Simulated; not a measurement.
# Amorphous Ge: density of states by PBEsol, PBE and r²SCAN

Amorphous Ge. The cell has 72 atoms. It was melted and quenched with a classical force field, then relaxed with PBE. The same atoms were then run with PBEsol, PBE and r²SCAN, each at the Γ point alone. Each curve has its zero at its own highest filled level.

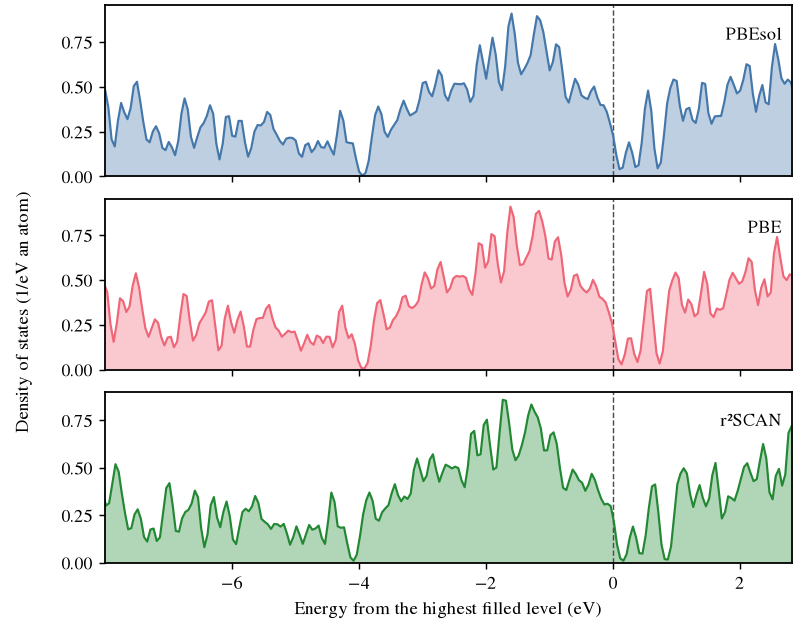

| functional | gap (eV) |
| --- | --- |
| PBEsol | 0.26 |
| PBE | 0.27 |
| r²SCAN | 0.32 |

From PBEsol to r²SCAN the gap grows by 0.06 eV, from 0.26 to 0.32 eV.

Unless a measurement is named, the values are calculated.

Measured cost of the runs behind these results (SCF and DOS, Ge, 72 atoms, k-mesh 1×1×1), all on 4 threads of Arm Neoverse V1, shared host:

| level | cutoff | wall time |
| --- | --- | --- |
| PBE | 420 eV | 62 s |
| r2SCAN | 500 eV | 1.9 min |
| PBEsol | 420 eV | 51 s |
